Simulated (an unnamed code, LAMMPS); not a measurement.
# Forces and charges in aqueous Rb+ and HSO4-, 5.7 mol of salt per kg of water at 360 K (182 atoms), part 2 of 3

Aim: energy, forces, charges and density of states of aqueous Rb+ and HSO4-, 5.7 mol of salt per kg of water at 360 K (182 atoms) at a fixed geometry.

unnamed code; Kohn-Sham DFT, PBEsol, PAW (set soft_2), plane waves.

The cell: 69 O, 5 S, 103 H and 5 Rb. The network of contacts between molecules at the start is that of the classical potential that made the cell. The concentration wasn't checked against solubility and may exceed it. The functional has no dispersion term. The density was typed from a rule of thumb and may lie off the real one at this temperature.

So far: The starting structure; How the cell was made.

### 3. Plane-wave single point

The electrons are solved once, with the atoms held.

input.yaml reads:

```yaml
crystal:
  lattice:
    - [12.35451, 0.0, 0.0]
    - [0.0, 12.35451, 0.0]
    - [0.0, 0.0, 12.35451]
  atoms:
    - { symbol: O, position: [0.33344, 0.1187, 0.05948] }
    - { symbol: S, position: [0.259, 0.19933, 0.98655] }
    - { symbol: O, position: [0.32957, 0.23522, 0.89796] }
    - { symbol: O, position: [0.23623, 0.28146, 0.06936] }
    - { symbol: O, position: [0.18126, 0.12235, 0.95427] }
    - { symbol: H, position: [0.39164, 0.09296, 0.01165] }
    - { symbol: O, position: [0.7243, 0.32573, 0.27788] }
    - { symbol: S, position: [0.66358, 0.25953, 0.18786] }
    - { symbol: O, position: [0.72115, 0.28694, 0.08714] }
    - { symbol: O, position: [0.55527, 0.2892, 0.19596] }
    - { symbol: O, position: [0.68197, 0.15085, 0.22365] }
    - { symbol: H, position: [0.67994, 0.3158, 0.34696] }
    - { symbol: O, position: [0.43233, 0.2589, 0.50087] }
    - { symbol: S, position: [0.54838, 0.24154, 0.54188] }
    - { symbol: O, position: [0.61399, 0.2788, 0.45458] }
    - { symbol: O, position: [0.55351, 0.12687, 0.55832] }
    - { symbol: O, position: [0.5607, 0.30383, 0.63898] }
    - { symbol: H, position: [0.4201, 0.33628, 0.52335] }
    - { symbol: O, position: [0.98462, 0.73954, 0.84926] }
    - { symbol: S, position: [0.05149, 0.68438, 0.75111] }
    - { symbol: O, position: [0.96783, 0.63695, 0.68544] }
    - { symbol: O, position: [0.11581, 0.60005, 0.80421] }
    - { symbol: O, position: [0.11501, 0.77238, 0.71052] }
    - { symbol: H, position: [0.99924, 0.81716, 0.84452] }
    - { symbol: O, position: [0.17332, 0.23674, 0.7031] }
    - { symbol: S, position: [0.05537, 0.21051, 0.66512] }
    - { symbol: O, position: [0.98906, 0.20117, 0.76408] }
    - { symbol: O, position: [0.07178, 0.10755, 0.60553] }
    - { symbol: O, position: [0.02871, 0.30173, 0.5972] }
    - { symbol: H, position: [0.16566, 0.30759, 0.74616] }
    - { symbol: O, position: [0.46361, 0.67555, 0.21331] }
    - { symbol: H, position: [0.50438, 0.67484, 0.14339] }
    [... 144 atom lines left out ...]
    - { symbol: H, position: [0.75813, 0.75823, 0.17283] }
    - { symbol: Rb, position: [0.37681, 0.86013, 0.34178] }
    - { symbol: Rb, position: [0.08279, 0.04342, 0.39446] }
    - { symbol: Rb, position: [0.50704, 0.58144, 0.82397] }
    - { symbol: Rb, position: [0.85816, 0.30576, 0.90744] }
    - { symbol: Rb, position: [0.35247, 0.24125, 0.27221] }
kpoints:
  mp_grid: { grid: [1, 1, 1] }
hamiltonian:
  xc: pbesol
scf:
  occupations: { method: fixed }
output:
  forces: true
  stress: true
  populations: true
  dos:
    method: { smearing: { sigma: 0.08 } }
    de: 0.1
    projected: { site_lists: { H: [H], O: [O], Rb: [Rb], S: [S] } }
  eigenvalues: true
  write_density: true
  write_potential: true
  volumetric_format: npy
```

Run with:

```sh
dft run input.yaml --threads 8 --pin off --max-ram 15872MiB --backend cpu --events-out ev --progress --plain --runs-dir out
```

Numbers of over 12 decimals in the logs are rounded to 6 here.

The log of the run:

```text
Engine: dft, aarch64-unknown-linux-gnu
Pseudopotentials: kind: paw
Pseudopotential: O, paw, valence charge 6, recommended cutoff 420 eV (normal), O.paw
Pseudopotential: S, paw, valence charge 6, recommended cutoff 420 eV (normal), S.paw
Pseudopotential: H, paw, valence charge 1, recommended cutoff 420 eV (normal), H.paw
Pseudopotential: Rb, paw, valence charge 9, recommended cutoff 420 eV (normal), Rb.paw
[... 3 lines on functional and potentials left out ...]
Crystal: 182 atoms, lattice volume = 1885.717 Å³
Basis set: ecut = 420 eV, 37073 PW (Γ), exchange–correlation on 180×180×180 points (8 copies of the dense FFT grid, shifted against one another)
Bands: 478, of which v1, the nominal top of the filled ones, is band 296 counted from 1 (295 counted from 0)
Symmetry: 1 space group operations
Space group: P1 (ITA 1), of the structure as read, at distance tolerance 1.2e-4 Å
k-points: 1
[... 12 lines on functional and potentials left out ...]
Initial density: superposition of atomic densities (neutral atoms: chi_scale 0, normalization atom), corrected by the library's trained network
Initial wavefunctions: pseudopotential atomic-orbital guess
Functional: x = pbesol(κ = 0.804, μ = 0.123457), c = pbesol(β = 0.046)
SCF iter   1: F=—  HF=-60841.090316 eV  |F-HF|=—  |Δ(HF+E_count)|=         —  Δρ=7.21e-3  dr2=7.86e-1  ethr=1.77e-3  ⟨swp⟩=4.0  Hψ=1871  notcnv=0  defer=177
preconditioner: auto → Resta (q_TF=auto, 2.249 Å⁻¹)  ε∞=2.4  [insulator: Δε(μ)=3.783 eV  Ē_g=17.108 eV  n_scr=364 (ndim 8)  ℏωp=20.5 eV  f_vac=0.220  ε∞_Penn≈2.4]
SCF iter   2: F=—  HF=-60840.833819 eV  |F-HF|=—  |Δ(HF+E_count)|=   2.56e-1  Δρ=2.32e-3  dr2=8.98e-2  ethr=1.33e-4  ⟨swp⟩=2.0  Hψ=830  notcnv=0  defer=180
SCF iter   3: F=—  HF=-60840.822204 eV  |F-HF|=—  |Δ(HF+E_count)|=   1.16e-2  Δρ=1.07e-3  dr2=2.53e-2  ethr=1.52e-5  ⟨swp⟩=2.0  Hψ=578  notcnv=0  defer=180
SCF iter   4: F=—  HF=-60840.820240 eV  |F-HF|=—  |Δ(HF+E_count)|=   1.96e-3  Δρ=3.93e-4  dr2=2.88e-3  ethr=4.28e-6  ⟨swp⟩=2.0  Hψ=579  notcnv=0  defer=180
SCF iter   5: F=—  HF=-60840.820150 eV  |F-HF|=—  |Δ(HF+E_count)|=   8.95e-5  Δρ=2.14e-4  dr2=7.88e-4  ethr=4.87e-7  ⟨swp⟩=2.0  Hψ=844  notcnv=0  defer=180
SCF iter   6: F=—  HF=-60840.820171 eV  |F-HF|=—  |Δ(HF+E_count)|=   2.05e-5  Δρ=5.36e-5  dr2=7.09e-5  ethr=1.33e-7  ⟨swp⟩=2.0  Hψ=596  notcnv=0  defer=176
SCF iter   7: F=—  HF=-60840.823948 eV  |F-HF|=—  |Δ(HF+E_count)|=   3.78e-3  Δρ=2.97e-5  dr2=1.56e-5  ethr=1.20e-8  ⟨swp⟩=3.0  Hψ=598  notcnv=0  defer=173
SCF iter   8: F=—  HF=-60840.823951 eV  |F-HF|=—  |Δ(HF+E_count)|=   2.86e-6  Δρ=9.37e-6  dr2=1.52e-6  ethr=2.64e-9  ⟨swp⟩=3.0  Hψ=598  notcnv=0  defer=173
SCF iter   9: F=—  HF=-60840.823953 eV  |F-HF|=—  |Δ(HF+E_count)|=   1.82e-6  Δρ=4.36e-6  dr2=3.36e-7  ethr=2.57e-10  ⟨swp⟩=3.0  Hψ=601  notcnv=0  defer=174
SCF iter  10: F=-60840.823953 eV  HF=-60840.823953 eV  |F-HF|=3.62e-9  |Δ(HF+E_count)|=   1.44e-7  Δρ=1.88e-6  dr2=6.61e-8  ethr=1.69e-11  ⟨swp⟩=23.0  Hψ=4849  notcnv=0
SCF 1 converged in 10 iterations: F = -60840.823953 eV  dr2 = 6.61e-8
  greatest PAW one-centre occupation: 0.973 electrons in one spin orbital (limit 2), on the Rb atom at site 178 (counted from 0), in its partial waves of l = 0
WARN: The input density's exchange-correlation potential varies sharply where the density is thin. Do not read a vacuum level from v_tot or v_xc, or from such a field of the output density. On a cell that repeats whose density bears no net charge and no dipole along the vacuum's axis use v_es (v_loc + v_h of the components); [...]
SCF converged after 10 iterations
Free energy (F): -60840.823953 eV
Harris-Foulkes:  -60840.823953 eV  (|F-HF|=3.62e-9)
Internal energy: -60840.823953 eV  (E = F + TS)
E sigma→0 (E₀):  -60840.823953 eV
Fermi energy:    -0.126142 eV
--- Per-component energies (eV) ---
  E_band       = -5117.158441
  E_kinetic    = 15028.510466
  E_local      = -48870.418083  (includes V_loc(G=0)·N_el)
  E_nonlocal   = 4520.707075
  E_hartree    = 17842.046822
  E_xc         = -7015.602199
  E_vxc        = -8686.063606  (∫ρ·V_xc dr)
  E_paw        = -26372.238155  (= ΣΔE_a)
  E_vpaw       = -2794.034863  (= ΣTr[D̂ρ^β])
  E_aug_tail   = 0.054455  (compensation charges beyond the density's cutoff)
  E_ewald      = -15977.247299
  E_core_change = 3.362966  (= ΣΔE_core)
  E_smearing   = -0.000000  (= −TS)
  E_closure    = 0.000000  (closes the sum)
  Σ components = -60840.823953   (vs F -60840.823953, Δ=0.00e0)
--- Forces (eV/Å), atoms counted from 1 ---
  atom   1  O      0.74848130     0.58999691    -0.12222039
  atom   2  S      2.98883145    -0.34484399     2.22956178
  atom   3  O      0.03846128     0.61928618    -0.14812799
  atom   4  O     -0.65499616     0.23313264    -1.36274902
  atom   5  O     -3.29156135    -0.50810190    -1.23966842
  atom   6  H      0.96583057    -0.22886851     0.26043058
  atom   7  O     -0.13099228     0.89982289     0.88921680
  atom   8  S      5.85645310     1.35423035    -1.35055459
  atom   9  O     -1.05338104    -0.20332207     1.10680204
  atom  10  O     -5.21663289     1.58579265    -0.37938563
  atom  11  O      0.36585463    -3.38190328    -0.12201357
  atom  12  H      0.72901410    -0.12501608    -0.66271614
  atom  13  O     -1.60140464     0.26255069     0.22452632
  atom  14  S     -0.61516694    -1.87835273    -0.35189330
[...]
atom 181  Rb    -0.09307487     0.09545331     0.14593731
  atom 182  Rb    -0.32734144    -0.04371264     0.38765357
  max |Σ_I F_I| component: 1.20e-4 eV/Å
--- Stress (GPa, compression-positive) ---
        0.139461      -0.325338       0.490848
       -0.325338       0.260355      -0.336138
        0.490848      -0.336138      -0.863632
  P = ⅓ Tr σ = -0.1546 GPa (-1.546 kbar)
--- Band table (eV) ---
  k-point 0: bands = ["-25.3665", "-25.0494", "-24.7755", "-24.7546", [... 462 levels ...], "11.7488", "11.7878", "11.8015", "11.8226", "11.8684", "11.8990", "11.9291", "11.9874", "11.9877", "12.0230", "12.0448", "12.0763"]
--- Löwdin populations: 182 sites ---
  site symbol       q [e]
     0      O      6.6617
     1      S      3.5436
     2      O      6.7241
[...]
181     Rb      8.1661
  spilling = 0.012624 (of n_electrons = 592.000000)
```

Wall time 27 s (8 threads of Arm Neoverse V1, shared host); peak memory 2.8 GiB.

The program notes that the exchange-correlation potential is rough where the density is thin.

The run gave:

| Property | Result |
| --- | --- |
| free energy | -60840.8240 eV |
| free energy per atom | -334.2902 eV/atom |
| SCF cycles | 10 |
| pressure | -0.1546 GPa |
| r.m.s. force component | 0.7465 eV/Å |
| longest force | 6.161 eV/Å |
| Fermi energy | -0.1261 eV |
| gap (highest filled to lowest empty level) | 3.608 eV |
| spilling of the projection | 0.01262 |

Neighbours are counted within 1.21 Å (H-O), 3.38 Å (O-Rb), 2.02 Å (O-S).

Length of the force by element and coordination:

| element | coordination | atoms | mean length of the force (eV/Å) | spread | least | most |
| --- | --- | --- | --- | --- | --- | --- |
| H | all | 103 | 0.979 | 0.296 | 0.195 | 1.64 |
| O | all | 69 | 1.02 | 0.838 | 0.168 | 5.47 |
| O | 1 | 10 | 1.95 | 0.921 | 0.638 | 3.55 |
| O | 2 | 32 | 1.02 | 0.898 | 0.217 | 5.47 |
| O | 3 | 22 | 0.705 | 0.314 | 0.168 | 1.64 |
| O | 4 | 4 | 0.565 | 0.218 | 0.327 | 0.887 |
| O | 5 | 1 | 0.761 | 0 | 0.761 | 0.761 |
| Rb | all | 5 | 0.421 | 0.125 | 0.198 | 0.520 |
| Rb | 7 | 3 | 0.359 | 0.128 | 0.198 | 0.511 |
| Rb | 8 | 1 | 0.520 | 0 | 0.520 | 0.520 |
| Rb | 9 | 1 | 0.509 | 0 | 0.509 | 0.509 |
| S | all | 5 | 3.60 | 1.42 | 2.01 | 6.16 |

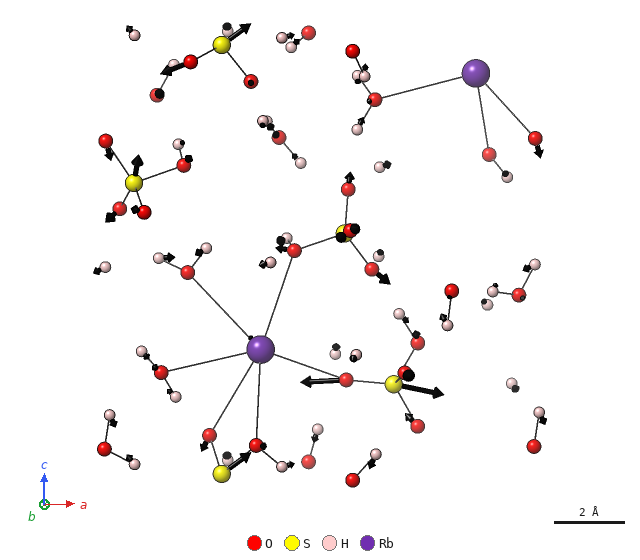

Forces as arrows; the longest in the cell is 6.16 eV/Å. Drawn is a slice 4 Å thick, seen along the normal of the ac plane. Bonds to atoms that aren't drawn are left out.

Löwdin charges by element and coordination (they lack the spilled electrons, 0.041 e an atom on average):

| element | coordination | atoms | mean charge (e) | spread | least | most |
| --- | --- | --- | --- | --- | --- | --- |
| H | all | 103 | 0.385 | 0.0139 | 0.357 | 0.424 |
| O | all | 69 | -0.708 | 0.0299 | -0.771 | -0.652 |
| O | 1 | 10 | -0.729 | 0.0146 | -0.756 | -0.705 |
| O | 2 | 32 | -0.698 | 0.0306 | -0.771 | -0.652 |
| O | 3 | 22 | -0.711 | 0.0296 | -0.769 | -0.662 |
| O | 4 | 4 | -0.726 | 0.0191 | -0.756 | -0.703 |
| O | 5 | 1 | -0.709 | 0 | -0.709 | -0.709 |
| Rb | all | 5 | 0.844 | 0.0061 | 0.834 | 0.853 |
| Rb | 7 | 3 | 0.844 | 6.0e-4 | 0.843 | 0.844 |
| Rb | 8 | 1 | 0.853 | 0 | 0.853 | 0.853 |
| Rb | 9 | 1 | 0.834 | 0 | 0.834 | 0.834 |
| S | all | 5 | 2.49 | 0.0377 | 2.46 | 2.56 |

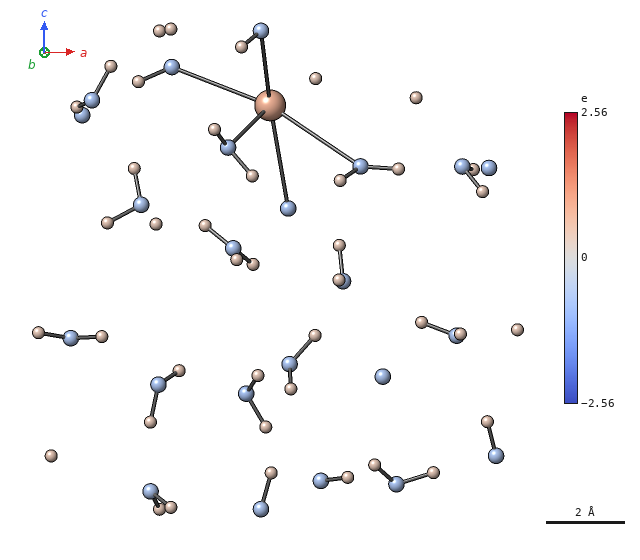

Atoms coloured by Löwdin charge. Drawn is a slice 4 Å thick, seen along the normal of the ac plane. Bonds to atoms that aren't drawn are left out.

States in the cell by windows of 1 eV, zero at the Fermi level; the larger projections on atomic orbitals stand beside the total:

| from (eV) | to (eV) | total | O p | H s | Rb p | O s |
| --- | --- | --- | --- | --- | --- | --- |
| -10 | -9 | 7.9 | 4.0 | 1.0 | 1.3 | 0.6 |
| -9 | -8 | 45.0 | 15.7 | 4.9 | 20.9 | 1.5 |
| -8 | -7 | 64.3 | 39.5 | 14.5 | 6.2 | 2.0 |
| -7 | -6 | 42.3 | 28.9 | 8.7 | 0.6 | 2.2 |
| -6 | -5 | 10.5 | 8.1 | 0.8 | 0.1 | 1.0 |
| -5 | -4 | 49.7 | 41.9 | 2.9 | 0.2 | 3.2 |
| -4 | -3 | 59.0 | 51.0 | 2.5 | 0.2 | 3.8 |
| -3 | -2 | 55.0 | 51.1 | 0.9 | 0.2 | 1.8 |
| -2 | -1 | 83.3 | 81.2 | 0.4 | 0.2 | 0.5 |
| -1 | 0 | 16.1 | 15.7 | 0.1 | 0.0 | 0.1 |
| 0 | 1 | 0.9 | 0.9 | 0.0 | 0.0 | 0.0 |
| 1 | 3 | 0.0 | 0.0 | 0.0 | 0.0 | 0.0 |
| 3 | 4 | 2.0 | 0.1 | 0.9 | 0.0 | 0.5 |
| 4 | 5 | 7.4 | 1.0 | 3.5 | 0.0 | 1.1 |

The curve was stored every 0.10 eV, coarse against its broadening of 0.08 eV, so these counts are rough.

With fixed occupations the program's Fermi level is the highest filled level; weight inside the gap is the broadening of levels at its edges.

Between -26 and -10 eV lie 158 more states.

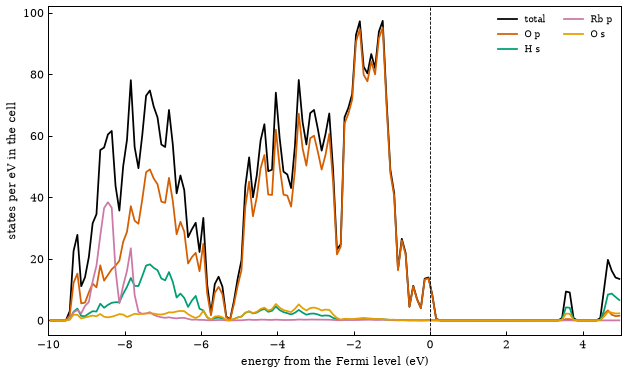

Total and projected density of states, with the broadening of the input.

The levels nearest the highest filled one (over half full), pooled over k-points and spins:

| level less the highest filled one (eV) | occupation |
| --- | --- |
| -0.774 | 2 |
| -0.696 | 2 |
| -0.658 | 2 |
| -0.411 | 2 |
| -0.140 | 2 |
| 0 | 2 |
| 3.61 | 0 |
| 4.61 | 0 |
| 4.70 | 0 |
| 4.83 | 0 |
| 4.98 | 0 |
| 5.20 | 0 |

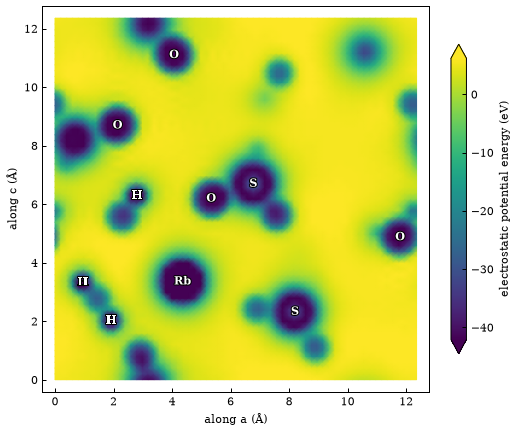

Electrostatic potential energy in the ac plane at fractional y = 0.244, with atoms of O and S and H and Rb within 0.2 Å of it. With pseudopotentials it is smooth inside the atoms' cores, unlike the true potential.

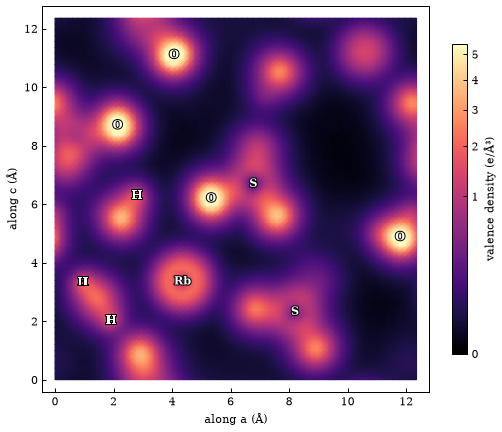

Valence density in the ac plane at fractional y = 0.244, with atoms of O and S and H and Rb within 0.2 Å of it. It is the smooth field of the valence electrons, not physical close to the nuclei. The colour scale is stretched toward low values.

Mean Löwdin charges: H +0.39, O -0.71, Rb +0.84, S +2.49 e (they miss 1.3 % of the electrons, so they add up to more than the cell's charge). The largest share in the top eV of filled states is O p (99 % of the projected weight), and in the lowest eV of empty states H s (44 % of the projected weight).

[end of part 2 of 3]

[Logs are printed without paths, hosts, clocks, repeated set-up lines and the standing remarks that a program may print on its own settings, such as how far it seeks lower states.]

[Hosts, paths, dates, database ids (printed as entryN), source tags and the programs' standing remarks are cut or masked in the printed files.]
